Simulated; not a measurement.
# Molecular dynamics of BeS (part 1 of 4)

The run: molecular dynamics of BeS (Fm-3m, 16 atoms in the cell). Method and program: DFT, PBEsol, plane waves, PAW, no spin polarisation.

The structure was built on a prototype by a generator. The geometry comes from this level: r2SCAN. It belongs to a series of runs on one base structure; here: npt_langevin at 2200 K. Figures and captions count atoms from 1; the log counts them from 0 in places.

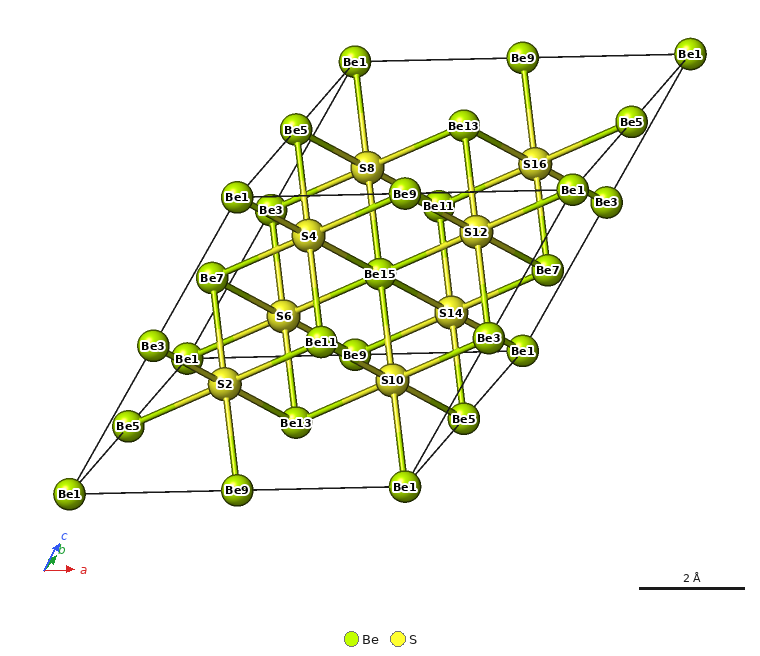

*The structure as given in the input (ball-and-stick view of the cell of the calculation, seen at an oblique angle; atoms are numbered from 1 in the order of the input). An atom can appear more than once, as a periodic image.*

## Input
```yaml
crystal:
  lattice:
    - [0.0, 4.6345943939, 4.6345943939]
    - [4.6345943939, 0.0, 4.6345943939]
    - [4.6345943939, 4.6345943939, 0.0]
  atoms:
    - { symbol: Be, position: [0.0, 0.0, 0.0] }
    - { symbol: S, position: [0.25, 0.25, 0.25] }
    - { symbol: Be, position: [0.0, 0.0, 0.5] }
    - { symbol: S, position: [0.25, 0.25, 0.75] }
    - { symbol: Be, position: [0.0, 0.5, 0.0] }
    - { symbol: S, position: [0.25, 0.75, 0.25] }
    - { symbol: Be, position: [0.0, 0.5, 0.5] }
    - { symbol: S, position: [0.25, 0.75, 0.75] }
    - { symbol: Be, position: [0.5, 0.0, 0.0] }
    - { symbol: S, position: [0.75, 0.25, 0.25] }
    - { symbol: Be, position: [0.5, 0.0, 0.5] }
    - { symbol: S, position: [0.75, 0.25, 0.75] }
    - { symbol: Be, position: [0.5, 0.5, 0.0] }
    - { symbol: S, position: [0.75, 0.75, 0.25] }
    - { symbol: Be, position: [0.5, 0.5, 0.5] }
    - { symbol: S, position: [0.75, 0.75, 0.75] }
kpoints:
  mp_grid: { grid: [2, 2, 2] }
hamiltonian:
  xc: pbesol
scf:
  occupations: { method: fermi_dirac, width: 0.19 }
md:
  ensemble: npt_langevin
  temperature: 2200
  timestep: 3.0
  n_steps: 40
  initial_velocities: maxwell_boltzmann
  seed: 1637
```

Command:
```bash
dft run input.yaml --threads 4 --pin off --max-ram 3686MiB --backend cpu --events-out ev --progress --plain --runs-dir out
```

## Log
```
Warning: md: disabling space-group detection — thermal motion breaks the input geometry's symmetry, so no spatial operation reduces the k-mesh or symmetrises the density; time reversal is kept, so that k and −k are solved as one point where they differ and the mesh holds both, and exact exchange and, on two spinor components, a DFT+U term hold to it where the run has them: on two components no moment then forms, and a state that bears one, which a typed moment (crystal.atoms[].spin; refused beside efield: under a hybrid functional) reaches, can lie lower, under hf by electronvolts; crystal.symmetry.detect: false (a key that needs symmetry detection or time reversal refuses this as the deck is read) with time_reversal: false beside it drops time reversal too
band count auto-derived: 50 (N_el = 64.0; filled up to band 32; 48 by the electrons, moments and atoms)
Engine: dft, aarch64-unknown-linux-gnu
Pseudopotentials: kind: paw
Pseudopotential: Be, paw, valence charge 2, recommended cutoff 420 eV (normal), Be.paw
Pseudopotential: S, paw, valence charge 6, recommended cutoff 420 eV (normal), S.paw
Functional definition: PBEsol
  exchange = pbesol_x
  correlation = pbesol_c
Crystal: 16 atoms, lattice volume = 199.097 Å³
Basis set: ecut = 420 eV (smoothed over ±3.0 %; plane waves to 437.0 eV, density to 1747.9 eV), 4111 PW (Γ), exchange–correlation on 90×90×90 points (8 copies of the dense FFT grid, shifted against one another)
Bands: 50, of which v1, the nominal top of the filled ones, is band 32 counted from 1 (31 counted from 0)
Symmetry: 1 space group operations
k-points: 8
Non-local potential: Be, projectors of the file, l = 0: 2, l = 1: 2, l = 2: 1
Non-local potential: S, projectors of the file, l = 0: 2, l = 1: 2, l = 2: 2
PAW form: soft (Blöchl's): semilocal exchange-correlation on the pseudo side does not see the compensation charge
PAW frozen core: Be, regenerated for the run's functional, and the local potential with it (the file was generated under x = pbe(κ = 0.804, μ = 0.2195149727645171), c = pbe(β = 0.06672455060314922))
PAW frozen core: S, regenerated for the run's functional, and the local potential with it (the file was generated under x = pbe(κ = 0.804, μ = 0.2195149727645171), c = pbe(β = 0.06672455060314922))
PAW one-centre angular grid: Be, 110 points (default); XC on 64 Gauss nodes
PAW one-centre angular grid: S, 110 points (default); XC on 64 Gauss nodes
Initial density: superposition of atomic densities (neutral atoms: chi_scale 0, normalization atom), corrected by the library's trained network
Initial wavefunctions: pseudopotential atomic-orbital guess
Functional: x = pbesol(κ = 0.804, μ = 0.12345679012345678), c = pbesol(β = 0.046)
SCF iter   1: F=—  HF=-7810.385486 eV  |F-HF|=—  |Δ(HF+E_count)|=         —  Δρ=1.87e-3  dr2=7.73e-3  ethr=1.77e-3  ⟨swp⟩=12.6  Hψ=2290  notcnv=0  defer=1
preconditioner: auto → Resta (q_TF=auto, 2.258 Å⁻¹)  ε∞=4.9  [insulator: Δε(μ)=1.220 eV  Ē_g=10.664 eV  σ=0.190 eV  W_gap=0.90  n_scr=50 (ndim 8)  ℏωp=21.1 eV  f_vac=0.000  D(μ)=0.60/eV (n_scr^D=0)  ε∞_Penn≈4.9]
SCF iter   2: F=—  HF=-7810.383649 eV  |F-HF|=—  |Δ(HF+E_count)|=   1.84e-3  Δρ=9.10e-4  dr2=1.71e-3  ethr=1.21e-5  ⟨swp⟩=2.2  Hψ=677  notcnv=0
SCF iter   3: F=—  HF=-7810.383903 eV  |F-HF|=—  |Δ(HF+E_count)|=   2.53e-4  Δρ=2.68e-4  dr2=1.61e-4  ethr=2.68e-6  ⟨swp⟩=1.2  Hψ=440  notcnv=0
SCF iter   4: F=—  HF=-7810.383874 eV  |F-HF|=—  |Δ(HF+E_count)|=   2.86e-5  Δρ=2.83e-5  dr2=1.35e-6  ethr=2.51e-7  ⟨swp⟩=2.2  Hψ=619  notcnv=0
SCF iter   5: F=—  HF=-7810.383819 eV  |F-HF|=—  |Δ(HF+E_count)|=   5.47e-5  Δρ=6.97e-6  dr2=1.61e-7  ethr=2.11e-9  ⟨swp⟩=2.9  Hψ=684  notcnv=0
SCF iter   6: F=-7810.383819 eV  HF=-7810.383819 eV  |F-HF|=2.12e-9  |Δ(HF+E_count)|=   9.17e-9  Δρ=1.44e-6  dr2=3.36e-9  ethr=2.50e-11  ⟨swp⟩=3.0  Hψ=1367  notcnv=0
SCF 1 converged in 6 iterations: F = -7810.383819 eV  dr2 = 3.36e-9
  greatest PAW one-centre occupation: 0.846 electrons in one spin orbital (limit 2), on the S atom at site 11 (counted from 0), in its partial waves of l = 0
md step     0: t =     0.00 fs  T =  2062.5 K  F+E_penalty+E_count = -7810.38381947 eV  E_kin = 4.265580 eV  conserved = -7807.12184387 eV  P_inst = 0.7268 GPa  V = 199.0972 Å³  selection 1  (6 SCF iters)
Crystal: 16 atoms, lattice volume = 199.126 Å³
Initial density: handed on by an earlier stage of this run
Initial wavefunctions: those handed on with the density
iter 1 solved again at ethr=1.26e-4 eV; its pass at ethr=3.10e-3 eV (dr2=8.08e-2 eV) is discarded
SCF iter   1: F=—  HF=-7810.349538 eV  |F-HF|=—  |Δ(HF+E_count)|=         —  Δρ=5.29e-3  dr2=8.44e-2  ethr=1.26e-4  ⟨swp⟩=1.0  Hψ=2402  notcnv=0
preconditioner: auto → Resta (q_TF=auto, 2.258 Å⁻¹)  ε∞=4.9  [insulator: Δε(μ)=1.079 eV  Ē_g=10.632 eV  σ=0.190 eV  W_gap=0.88  n_scr=50 (ndim 8)  ℏωp=21.1 eV  f_vac=0.000  D(μ)=0.64/eV (n_scr^D=0)  ε∞_Penn≈4.9]
SCF iter   2: F=—  HF=-7810.330550 eV  |F-HF|=—  |Δ(HF+E_count)|=   1.90e-2  Δρ=2.67e-3  dr2=1.76e-2  ethr=1.26e-4  ⟨swp⟩=1.2  Hψ=436  notcnv=0
SCF iter   3: F=—  HF=-7810.325833 eV  |F-HF|=—  |Δ(HF+E_count)|=   4.72e-3  Δρ=4.63e-4  dr2=4.79e-4  ethr=2.75e-5  ⟨swp⟩=2.4  Hψ=611  notcnv=0
SCF iter   4: F=—  HF=-7810.325739 eV  |F-HF|=—  |Δ(HF+E_count)|=   9.40e-5  Δρ=8.24e-5  dr2=1.82e-5  ethr=7.48e-7  ⟨swp⟩=2.0  Hψ=647  notcnv=0
SCF iter   5: F=—  HF=-7810.325704 eV  |F-HF|=—  |Δ(HF+E_count)|=   3.53e-5  Δρ=1.91e-5  dr2=9.48e-7  ethr=2.84e-8  ⟨swp⟩=2.1  Hψ=632  notcnv=0
SCF iter   6: F=—  HF=-7810.325632 eV  |F-HF|=—  |Δ(HF+E_count)|=   7.11e-5  Δρ=3.47e-6  dr2=4.60e-8  ethr=1.48e-9  ⟨swp⟩=2.6  Hψ=664  notcnv=0
SCF iter   7: F=-7810.325632 eV  HF=-7810.325632 eV  |F-HF|=6.57e-10  |Δ(HF+E_count)|=   8.22e-9  Δρ=8.91e-7  dr2=1.90e-9  ethr=2.50e-11  ⟨swp⟩=4.0  Hψ=1142  notcnv=0
SCF 2 converged in 7 iterations: F = -7810.325632 eV  dr2 = 1.90e-9
  greatest PAW one-centre occupation: 0.846 electrons in one spin orbital (limit 2), on the S atom at site 7 (counted from 0), in its partial waves of l = 0
md step     1: t =     3.00 fs  T =  2082.5 K  F+E_penalty+E_count = -7810.32563243 eV  E_kin = 4.307024 eV  conserved = -7807.12056655 eV  P_inst = 0.9826 GPa  V = 199.1262 Å³  selection 1  (7 SCF iters)
[... from here on the SCF iterations and repeated set-up lines of each step are left out, up to the last step ...]
SCF 3 converged in 7 iterations: F = -7810.171539 eV  dr2 = 1.76e-9
md step     2: t =     6.00 fs  T =  2043.9 K  F+E_penalty+E_count = -7810.17153855 eV  E_kin = 4.227143 eV  conserved = -7807.11854295 eV  P_inst = 1.6529 GPa  V = 199.1762 Å³  selection 1  (7 SCF iters)
SCF 4 converged in 7 iterations: F = -7809.950507 eV  dr2 = 1.12e-9
md step     3: t =     9.00 fs  T =  1902.0 K  F+E_penalty+E_count = -7809.95050687 eV  E_kin = 3.933584 eV  conserved = -7807.11995875 eV  P_inst = 2.6454 GPa  V = 199.2144 Å³  selection 1  (7 SCF iters)
SCF 5 converged in 7 iterations: F = -7809.635522 eV  dr2 = 8.40e-10
md step     4: t =    12.00 fs  T =  1846.9 K  F+E_penalty+E_count = -7809.63552160 eV  E_kin = 3.819633 eV  conserved = -7807.12602399 eV  P_inst = 4.1983 GPa  V = 199.2803 Å³  selection 1  (7 SCF iters)
SCF 6 converged in 6 iterations: F = -7809.231465 eV  dr2 = 2.90e-9
md step     5: t =    15.00 fs  T =  1613.9 K  F+E_penalty+E_count = -7809.23146548 eV  E_kin = 3.337703 eV  conserved = -7807.12252130 eV  P_inst = 5.9820 GPa  V = 199.3879 Å³  selection 1  (6 SCF iters)
SCF 7 converged in 6 iterations: F = -7808.788344 eV  dr2 = 2.17e-9
md step     6: t =    18.00 fs  T =  1524.3 K  F+E_penalty+E_count = -7808.78834403 eV  E_kin = 3.152579 eV  conserved = -7807.11831416 eV  P_inst = 8.1123 GPa  V = 199.5313 Å³  selection 1  (6 SCF iters)
SCF 8 converged in 6 iterations: F = -7808.434747 eV  dr2 = 4.07e-9
md step     7: t =    21.00 fs  T =  1186.4 K  F+E_penalty+E_count = -7808.43474704 eV  E_kin = 2.453643 eV  conserved = -7807.10478845 eV  P_inst = 9.4721 GPa  V = 199.7745 Å³  selection 1  (6 SCF iters)
SCF 9 converged in 6 iterations: F = -7808.363182 eV  dr2 = 3.24e-9
md step     8: t =    24.00 fs  T =  1279.3 K  F+E_penalty+E_count = -7808.36318231 eV  E_kin = 2.645761 eV  conserved = -7807.11118570 eV  P_inst = 10.2971 GPa  V = 200.0807 Å³  selection 1  (6 SCF iters)
SCF 10 converged in 6 iterations: F = -7808.449074 eV  dr2 = 6.01e-9
md step     9: t =    27.00 fs  T =  1376.0 K  F+E_penalty+E_count = -7808.44907404 eV  E_kin = 2.845813 eV  conserved = -7807.11521835 eV  P_inst = 10.5825 GPa  V = 200.3500 Å³  selection 1  (6 SCF iters)
SCF 11 converged in 7 iterations: F = -7808.592267 eV  dr2 = 2.17e-9
md step    10: t =    30.00 fs  T =  1417.1 K  F+E_penalty+E_count = -7808.59226657 eV  E_kin = 2.930824 eV  conserved = -7807.13155999 eV  P_inst = 10.3321 GPa  V = 200.6854 Å³  selection 1  (7 SCF iters)
SCF 12 converged in 6 iterations: F = -7808.646599 eV  dr2 = 3.33e-9
md step    11: t =    33.00 fs  T =  1500.9 K  F+E_penalty+E_count = -7808.64659872 eV  E_kin = 3.104017 eV  conserved = -7807.13003986 eV  P_inst = 9.8361 GPa  V = 201.1264 Å³  selection 1  (6 SCF iters)
SCF 13 converged in 6 iterations: F = -7808.587195 eV  dr2 = 1.50e-8
md step    12: t =    36.00 fs  T =  1477.7 K  F+E_penalty+E_count = -7808.58719499 eV  E_kin = 3.056030 eV  conserved = -7807.12755230 eV  P_inst = 9.2375 GPa  V = 201.5872 Å³  selection 1  (6 SCF iters)
SCF 14 converged in 6 iterations: F = -7808.469150 eV  dr2 = 3.57e-9
md step    13: t =    39.00 fs  T =  1656.8 K  F+E_penalty+E_count = -7808.46915035 eV  E_kin = 3.426447 eV  conserved = -7807.13304792 eV  P_inst = 8.8853 GPa  V = 202.0954 Å³  selection 1  (6 SCF iters)
SCF 15 converged in 6 iterations: F = -7808.263339 eV  dr2 = 4.98e-9
md step    14: t =    42.00 fs  T =  1564.7 K  F+E_penalty+E_count = -7808.26333871 eV  E_kin = 3.236038 eV  conserved = -7807.12317476 eV  P_inst = 8.4161 GPa  V = 202.6837 Å³  selection 1  (6 SCF iters)
SCF 16 converged in 6 iterations: F = -7808.069641 eV  dr2 = 1.13e-8
md step    15: t =    45.00 fs  T =  1680.5 K  F+E_penalty+E_count = -7808.06964145 eV  E_kin = 3.475594 eV  conserved = -7807.12671190 eV  P_inst = 8.4432 GPa  V = 203.3452 Å³  selection 1  (6 SCF iters)
SCF 17 converged in 6 iterations: F = -7807.901945 eV  dr2 = 5.18e-9
md step    16: t =    48.00 fs  T =  1434.7 K  F+E_penalty+E_count = -7807.90194537 eV  E_kin = 2.967268 eV  conserved = -7807.11844758 eV  P_inst = 8.4056 GPa  V = 204.0020 Å³  selection 1  (6 SCF iters)
SCF 18 converged in 9 iterations: F = -7807.796336 eV  dr2 = 4.35e-10
md step    17: t =    51.00 fs  T =  1504.9 K  F+E_penalty+E_count = -7807.79633559 eV  E_kin = 3.112328 eV  conserved = -7807.11779149 eV  P_inst = 8.8052 GPa  V = 204.5401 Å³  selection 2  (9 SCF iters)
SCF 19 converged in 7 iterations: F = -7807.805465 eV  dr2 = 5.69e-9
md step    18: t =    54.00 fs  T =  1614.1 K  F+E_penalty+E_count = -7807.80546476 eV  E_kin = 3.338166 eV  conserved = -7807.11733286 eV  P_inst = 9.1278 GPa  V = 204.9777 Å³  selection 2  (7 SCF iters)
SCF 20 converged in 7 iterations: F = -7807.934608 eV  dr2 = 2.43e-9
md step    19: t =    57.00 fs  T =  1729.9 K  F+E_penalty+E_count = -7807.93460772 eV  E_kin = 3.577675 eV  conserved = -7807.11654500 eV  P_inst = 9.3162 GPa  V = 205.4340 Å³  selection 2  (7 SCF iters)
SCF 21 converged in 7 iterations: F = -7808.177268 eV  dr2 = 5.62e-9
md step    20: t =    60.00 fs  T =  1756.5 K  F+E_penalty+E_count = -7808.17726757 eV  E_kin = 3.632727 eV  conserved = -7807.11970157 eV  P_inst = 9.0922 GPa  V = 205.9403 Å³  selection 2  (7 SCF iters)
SCF 22 converged in 6 iterations: F = -7808.481575 eV  dr2 = 5.62e-9
md step    21: t =    63.00 fs  T =  1670.1 K  F+E_penalty+E_count = -7808.48157492 eV  E_kin = 3.454102 eV  conserved = -7807.12230869 eV  P_inst = 8.5085 GPa  V = 206.3918 Å³  selection 2  (6 SCF iters)
SCF 23 converged in 6 iterations: F = -7808.734099 eV  dr2 = 5.94e-9
md step    22: t =    66.00 fs  T =  1543.1 K  F+E_penalty+E_count = -7808.73409861 eV  E_kin = 3.191392 eV  conserved = -7807.12834771 eV  P_inst = 7.8890 GPa  V = 206.8150 Å³  selection 2  (6 SCF iters)
SCF 24 converged in 6 iterations: F = -7808.855741 eV  dr2 = 5.38e-9
md step    23: t =    69.00 fs  T =  1565.1 K  F+E_penalty+E_count = -7808.85574078 eV  E_kin = 3.236927 eV  conserved = -7807.13266224 eV  P_inst = 7.4989 GPa  V = 207.2850 Å³  selection 2  (6 SCF iters)
SCF 25 converged in 6 iterations: F = -7808.854988 eV  dr2 = 1.06e-8
md step    24: t =    72.00 fs  T =  1531.9 K  F+E_penalty+E_count = -7808.85498817 eV  E_kin = 3.168193 eV  conserved = -7807.12169080 eV  P_inst = 7.2361 GPa  V = 207.8676 Å³  selection 2  (6 SCF iters)
SCF 26 converged in 6 iterations: F = -7808.819412 eV  dr2 = 1.28e-8
md step    25: t =    75.00 fs  T =  1561.6 K  F+E_penalty+E_count = -7808.81941222 eV  E_kin = 3.229707 eV  conserved = -7807.12007410 eV  P_inst = 7.2076 GPa  V = 208.5328 Å³  selection 2  (6 SCF iters)
SCF 27 converged in 6 iterations: F = -7808.846447 eV  dr2 = 9.22e-9
md step    26: t =    78.00 fs  T =  1742.3 K  F+E_penalty+E_count = -7808.84644739 eV  E_kin = 3.603296 eV  conserved = -7807.12059919 eV  P_inst = 7.4539 GPa  V = 209.1294 Å³  selection 2  (6 SCF iters)
SCF 28 converged in 6 iterations: F = -7808.948394 eV  dr2 = 1.45e-8
md step    27: t =    81.00 fs  T =  1974.4 K  F+E_penalty+E_count = -7808.94839441 eV  E_kin = 4.083325 eV  conserved = -7807.12186683 eV  P_inst = 7.8736 GPa  V = 209.7264 Å³  selection 2  (6 SCF iters)
SCF 29 converged in 6 iterations: F = -7809.037040 eV  dr2 = 1.43e-8
md step    28: t =    84.00 fs  T =  1821.5 K  F+E_penalty+E_count = -7809.03704018 eV  E_kin = 3.767105 eV  conserved = -7807.11726545 eV  P_inst = 7.9981 GPa  V = 210.3973 Å³  selection 2  (6 SCF iters)
SCF 30 converged in 6 iterations: F = -7809.099517 eV  dr2 = 6.26e-9
md step    29: t =    87.00 fs  T =  1882.2 K  F+E_penalty+E_count = -7809.09951728 eV  E_kin = 3.892774 eV  conserved = -7807.11190780 eV  P_inst = 8.3206 GPa  V = 211.1186 Å³  selection 2  (6 SCF iters)
SCF 31 converged in 7 iterations: F = -7809.238748 eV  dr2 = 5.70e-9
md step    30: t =    90.00 fs  T =  2122.8 K  F+E_penalty+E_count = -7809.23874753 eV  E_kin = 4.390198 eV  conserved = -7807.11269405 eV  P_inst = 8.5595 GPa  V = 211.8865 Å³  selection 2  (7 SCF iters)
SCF 32 converged in 6 iterations: F = -7809.483742 eV  dr2 = 9.93e-9
```

The PBEsol dynamics run behind this (16 atoms in its input) needed 52 s of wall time on 4 threads of Arm Neoverse V1, with a peak memory of 0.69 GiB. The host was shared, so the time is rough. The program was a development build.
